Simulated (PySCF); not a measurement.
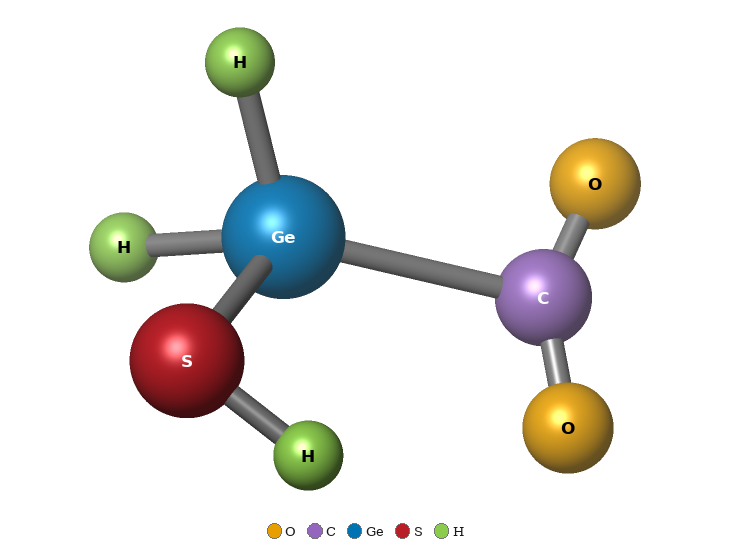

State: charge −1, singlet. The geometry was computed by an optimisation with GFN2-xTB. No frequency run is at hand to confirm it as a minimum. Level of theory: CAM-B3LYP/def2-SVPD, gas phase (PySCF 2.14.0).

Q: Give the HOMO energy (Kohn–Sham orbital) at this level.

A: −3.12 eV.

Q: Estimate the mean static polarisability.

A: 99.4 bohr³.

The geometry is semi-empirical. Around Ge such bond lengths and angles can be off by a tenth of an ångström or more and by several degrees, and values that hang on the shape move with them.

Timing: the TDDFT CAM-B3LYP/def2-SVPD run behind this (8 atoms in its input) took 61 s on one thread of Intel Xeon at 2.5 GHz, with a peak memory of 0.7 GiB. The host was shared with other jobs, which can slow a run.
